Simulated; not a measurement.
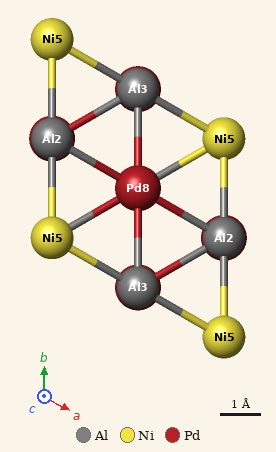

Starting structure of crystalline Al4NiPd3 (a generated structure, set up in Im-3m) (coarse preliminary run). The picture is a ball-and-stick view of the cell of the calculation, seen along the c axis.

All numbers below come from an electronic-structure code, DFT PBE, scalar-relativistic, plane waves, PAW.

The input:
```yaml
crystal:
  lattice:
    - [-3.08170538, 3.08170538, 3.08170538]
    - [3.08170538, -3.08170538, 3.08170538]
    - [3.08170538, 3.08170538, -3.08170538]
  atoms:
    - { symbol: Al, position: [0.5, 0.5, 0.5] }
    - { symbol: Al, position: [0.0, 0.5, 0.0] }
    - { symbol: Al, position: [0.5, 0.0, 0.0] }
    - { symbol: Al, position: [0.0, 0.0, 0.5] }
    - { symbol: Ni, position: [0.0, 0.0, 0.0], spin: 2.0 }
    - { symbol: Pd, position: [0.5, 0.0, 0.5] }
    - { symbol: Pd, position: [0.0, 0.5, 0.5] }
    - { symbol: Pd, position: [0.5, 0.5, 0.0] }
basis:
  ecutwfc: 420
kpoints:
  mp_grid: { grid: [4, 4, 4] }
hamiltonian:
  xc: pbe
scf:
  occupations: { method: gaussian, width: 0.1 }
  lower_state_search: "off"
output:
  forces: true
  stress: true
  eigenvalues: true
  populations: true
magnetization:
  spin_polarized: true
relax:
  adjacent_minimum: "off"
  f_tol: 0.04
  max_steps: 70
  cell: { stress_tol: 0.4 }
```

Run as
```bash
dft run input.yaml --threads 1 --pin off --max-ram 2560MiB --backend cpu --events-out ev --progress --plain --runs-dir out
```

Q: What does the optimiser find from here?

A: Over 2 accepted moves (3 points after the start) the energy falls by 89.7 meV per cell of the calculation. All forces vanish by symmetry, so only the cell relaxes. Pressure: −5.81 GPa at the start and −0.16 GPa at the end. The SCF was repeated once at an unchanged geometry on a basis and grid sized afresh for the cell, which shifted the energy by 1.6 meV per cell of the calculation at most. No atom moves by more than 0.005 Å relative to the cell. The volume changes by −4.0 %, with a = b = c 5.338 → 5.266 Å (−1.3 %). Near-neighbour distances that change, for instance: Al1–Pd6 2.669 → 2.633 Å, Al1–Ni5 2.669 → 2.633 Å. The space group stays Im-3m (No. 229). The program noted that the starting moments weren't kept. Cost: 72 s on 1 thread of AMD EPYC 7571, on a shared host, peak memory 0.52 GiB.

The structure at the end:

```xyz
8
Lattice="-3.0405 3.0405 3.0405 3.0405 -3.0405 3.0405 3.0405 3.0405 -3.0405" Properties=species:S:1:pos:R:3 pbc="T T T"
Al    1.5202    1.5202    1.5202
Al    1.5202   -1.5202    1.5202
Al   -1.5202    1.5202    1.5202
Al    1.5202    1.5202   -1.5202
Ni    0.0000    0.0000    0.0000
Pd    0.0000    3.0405    0.0000
Pd    3.0405    0.0000    0.0000
Pd    0.0000    0.0000    3.0405
```

The end point in the same view:

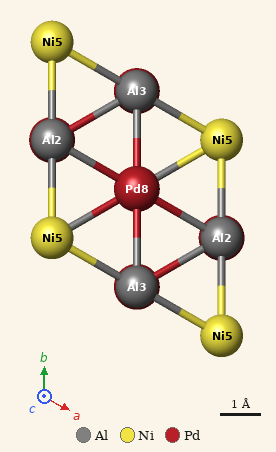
